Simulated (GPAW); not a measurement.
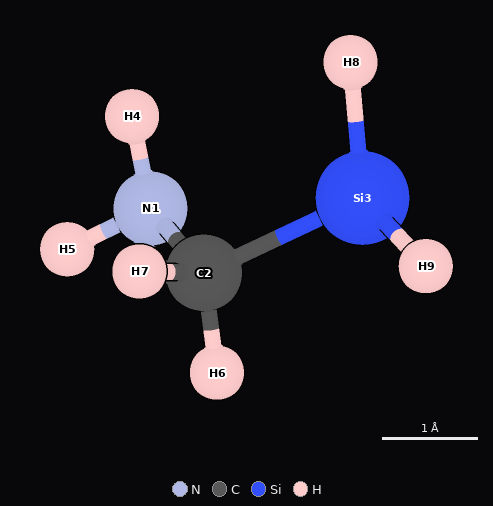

Figure 1. The structure (ball-and-stick view, seen at a tilt; atoms are numbered from 1 in the order of the input). Bond lengths as drawn: C–H 1.09 to 1.11 Å, C–N 1.46 Å, C–Si 1.90 Å, H–N 1.01 to 1.02 Å and H–Si 1.46 Å.

Property calculation, with input and output: CH6NSi

CH6NSi, multiplicity 2, SMILES NC[SiH2], computed with RPBE/real-space grid, UKS, scalar-relativistic datasets (GPAW 26.7.0).

The run did not end well. The geometry comes from this level: GFN2-xTB.

Log
```
__  _  _
 | _ |_)|_||  |
 |__||  | ||/\| - 26.7.0

units:  Angstrom and eV
cores:  1
OpenMP: False

Versions:
  Python: 3.12.14
  ASE:    3.29.0
  Numpy:  2.5.5
  Scipy:  1.18.1
  Libxc:  7.0.0

        _gpaw.cpython-312-aarch64-linux-gnu.so

Input parameters:
  mode=FD(),
  h=0.2,
  maxiter=3,
  occupations=Occupations(name='fermi-dirac', width=0.02, fixmagmom=True),
  symmetry=Symmetry(point_group=False, time_reversal=False),
  xc=XC(name='RPBE')

Diagonalizing LCAO Hamiltonian
Converting LCAO to fd mode
         .---------------------------.
        /|                           |
       / |                           |
      /  |                           |
     /   |                           |
    /    |                           |
   /     |                           |
  /      |                           |
 *       |                           |
 |       |                           |
 |       |           H               |
 |       |         SiH               |
 |       |          C                |
 |       |       HH   H              |
 |       |      H                    |
 |       |                           |
 |       .---------------------------.
 |      /                           /
 |     /                           /
 |    /                           /
 |   /                           /
 |  /                           /
 | /                           /
 |/                           /
 *---------------------------*

Atoms  # Å, Bohr magnetons
|   | symbol |        x |        y |        z |    initial magnetic moments |
|---|--------|----------|----------|----------|-----------------------------|
| 0 |      N | 4.678810 | 7.241070 | 5.199150 | ( 0.0000,  0.0000,  0.3333) |
| 1 |      C | 5.886960 | 7.125480 | 6.005010 | ( 0.0000,  0.0000,  0.3333) |
| 2 |     Si | 5.640940 | 5.797190 | 7.345300 | ( 0.0000,  0.0000,  0.3333) |
| 3 |      H | 4.500000 | 6.371190 | 4.709050 | ( 0.0000,  0.0000,  0.0000) |
| 4 |      H | 4.777550 | 7.970580 | 4.500000 | ( 0.0000,  0.0000,  0.0000) |
| 5 |      H | 6.069880 | 8.098320 | 6.467140 | ( 0.0000,  0.0000,  0.0000) |
| 6 |      H | 6.783170 | 6.894270 | 5.401170 | ( 0.0000,  0.0000,  0.0000) |
| 7 |      H | 5.297550 | 4.500000 | 6.770450 | ( 0.0000,  0.0000,  0.0000) |
| 8 |      H | 6.775220 | 5.725180 | 8.258910 | ( 0.0000,  0.0000,  0.0000) |

Unit cell  # Å
| periodic |         x |         y |         z |   lengths |    angles |
|----------|-----------|-----------|-----------|-----------|-----------|
|       no | 11.283170 |  0.000000 |  0.000000 | 11.283170 | 90.000000 |
|       no |  0.000000 | 12.598320 |  0.000000 | 12.598320 | 90.000000 |
|       no |  0.000000 |  0.000000 | 12.758910 | 12.758910 | 90.000000 |

Number of symmetries: 1
Symmetry operations  # r_c * U_cc + t_c -> r_c
|   | kind |            matrix            |
|---|------|------------------------------|
| 0 |  E   |  1, 0, 0,  0, 1, 0,  0, 0, 1 |

BZ-sampling:
  Number of BZ points: 1
  Number of IBZ points: 1

  Monkhorst-Pack size: [1, 1, 1]
  Monkhorst-Pack shift: [0, 0, 0]

K-points  # in reciprocal-cell coordinates
|   |                                coordinates |     weight |
|---|--------------------------------------------|------------|
| 0 | (  0.00000000,   0.00000000,   0.00000000) | 1.00000000 |

Uniform wave function grid shape: (np.int64(55), np.int64(63), np.int64(63))
Spin-components: 2 (collinear spins)
Bands:           16
Projectors:      33
Spin-degeneracy: 1
Datatype:        float64

  Storage: CPU
  Wave functions: 55_883_520 bytes (55_883_520 per core)

Parallelization:
  kpt:    1
  domain: 1
  band:   1

Density:
  Valence electrons: 19.0
  Components: 2
  Grid points: [56 64 64]
  Charge: 0.0  # |e|

Potential:
  Grid points: [56 64 64]

species:
  N:
    name:    Nitrogen
    Z:       7.0
    valence: 5
    core:    2
    charge:  0.0  # [|e|]
    file:    N.RPBE.gz
    compensation charges:
      type: gauss
      rc: 0.18  # [Å]
      lmax: 2
    cutoffs:
      filter: 1.11  # [Å]
      core: 0.96  # [Å]
    projectors
    | kind |    occ | energy [eV] | rcut [Å] |
    |------|--------|-------------|----------|
    |   2s |  2.000 |     -18.658 |    0.603 |
    |   2p |  3.000 |      -7.050 |    0.529 |
    |    s |        |       8.553 |    0.603 |
    |    p |        |      20.161 |    0.529 |
    |    d |        |       0.000 |    0.577 |

    Using partial waves for N as LCAO basis

  C:
    name:    Carbon
    Z:       6.0
    valence: 4
    core:    2
    charge:  0.0  # [|e|]
    file:    C.RPBE.gz
    compensation charges:
      type: gauss
      rc: 0.20  # [Å]
      lmax: 2
    cutoffs:
      filter: 1.14  # [Å]
      core: 1.14  # [Å]
    projectors
    | kind |    occ | energy [eV] | rcut [Å] |
    |------|--------|-------------|----------|
    |   2s |  2.000 |     -13.815 |    0.635 |
    |   2p |  2.000 |      -5.254 |    0.635 |
    |    s |        |      13.396 |    0.635 |
    |    p |        |      21.957 |    0.635 |
    |    d |        |       0.000 |    0.635 |

    Using partial waves for C as LCAO basis

  Si:
    name:    Silicon
    Z:       14.0
    valence: 4
    core:    10
    charge:  0.0  # [|e|]
    file:    Si.RPBE.gz
    compensation charges:
      type: gauss
      rc: 0.33  # [Å]
      lmax: 2
    cutoffs:
      filter: 1.86  # [Å]
      core: 2.06  # [Å]
    projectors
    | kind |    occ | energy [eV] | rcut [Å] |
    |------|--------|-------------|----------|
    |   3s |  2.000 |     -10.793 |    1.058 |
    |   3p |  2.000 |      -4.075 |    1.058 |
    |    s |        |      16.418 |    1.058 |
    |    p |        |      23.136 |    1.058 |
    |    d |        |       0.000 |    1.058 |

    Using partial waves for Si as LCAO basis

  H:
    name:    Hydrogen
    Z:       1.0
    valence: 1
    core:    0
    charge:  0.0  # [|e|]
    file:    H.RPBE.gz
    compensation charges:
      type: gauss
      rc: 0.15  # [Å]
      lmax: 2
    cutoffs:
      filter: 0.85  # [Å]
      core: 0.53  # [Å]
    projectors
    | kind |    occ | energy [eV] | rcut [Å] |
    |------|--------|-------------|----------|
    |   1s |  1.000 |      -6.572 |    0.476 |
    |    s |        |      20.639 |    0.476 |
    |    p |        |       0.000 |    0.476 |

    Using partial waves for H as LCAO basis

Reference energy: -10478.757149  # eV

eigensolver:
  PPCG
  Converge bands: occupied
  niter=2

density mixing:
  MSR1-Mixer
  Pratt-step length: 0.05
  Maximum mixing coefficient: 0.75
  Old densities: 10
  SVD Regularization: 0.005
  Good broyden scale: 1.0
  Trust region scale: 1.0
  Backstep threshold: 4.0
  History deletion threshold: 6.0
  Fourier metric: weight=20.0, sigma=0.015

occupation numbers:
  Fixed magnetic moment: 1.000
  Fermi-Dirac:
    width: 0.0200  # eV

FastPoissonSolver using
    Stencil: 6*3+1=19 point O(h^6) finite-difference Laplacian
    FFT axes: []
    FST axes: [np.int64(0), np.int64(1), np.int64(2)]

xc functional:
  name: RPBE with 2 nearest neighbor stencil
interpolation: tri-quintic # 5. degree polynomial

Initialization done in: 2.114 s

convergence criteria:
- Maximum [total energy] change in last 3 cyles: 0.0005 eV / valence electron
- Maximum integral of absolute [dens]ity change: 0.0001 electrons / valence electron
- Maximum integral of absolute [eigenst]ate change: 4e-08 eV^2 / valence electron
maximum number of iterations: 3

SCF iterations
|iter     |     time |      energy | eigst |  dens |  magmom |
|---------|----------|-------------|-------|-------|---------|
|iter:   1| 00:00:03 |  -44.836422 | +1.17 |       |  +0.9958|
|iter:   2| 00:00:05 |  -44.154446 | +0.03 | -0.47 |  +0.9960|
|iter:   3| 00:00:08 |  -41.049222 | +0.52 | -0.50 |  +0.9987|
gpaw.KohnShamConvergenceError
```

The run was set up as follows.

Input file (run.py)
```python
import numpy as np
from ase.io import read
from ase.units import Debye
from gpaw import GPAW

# Set up the molecule
atoms = read("mol.xyz")
atoms.center(vacuum=4.5)
atoms.set_initial_magnetic_moments([0.333333, 0.333333, 0.333333, 0.0, 0.0, 0.0, 0.0, 0.0, 0.0])

# Calculator
calc = GPAW(mode="fd",
            symmetry="off",
            maxiter=3,
            h=0.2,
            occupations={"name": "fermi-dirac", "width": 0.02, "fixmagmom": True},
            xc="RPBE",
            txt="-")
atoms.calc = calc

energy = atoms.get_potential_energy()
print(f"Energy = {energy:.5f} eV")
forces = atoms.get_forces()
print("Forces (eV/Ang)")
for symbol, f in zip(atoms.symbols, forces):
    print(f'{symbol:2} {f[0]:9.4f} {f[1]:9.4f} {f[2]:9.4f}')
dipole = atoms.get_dipole_moment() / Debye
print(f"Dipole                  {np.linalg.norm(dipole):.3f} D")
```

File mol.xyz
```
9

N     -0.922310     0.605150    -0.873760
C      0.285840     0.489560    -0.067900
Si     0.039820    -0.838730     1.272390
H     -1.101120    -0.264730    -1.363860
H     -0.823570     1.334660    -1.572910
H      0.468760     1.462400     0.394230
H      1.182050     0.258350    -0.671740
H     -0.303570    -2.135920     0.697540
H      1.174100    -0.910740     2.186000
```

Launch command:
```bash
OMP_NUM_THREADS=1 python run.py
```

What the run reported

| quantity | value |
| --- | --- |
| outcome | not converged |
| hardware | 1 thread of Arm Neoverse V1, 24 GiB of memory available, shared host |
| wall time | 8.8 s |
| peak memory | 0.75 GiB |

Diagnosis

Some settings of this run were drawn to be unusual or wrong (maxiter set to 3 (from 100)). The run did not converge. Its last values aren't those of a finished run.
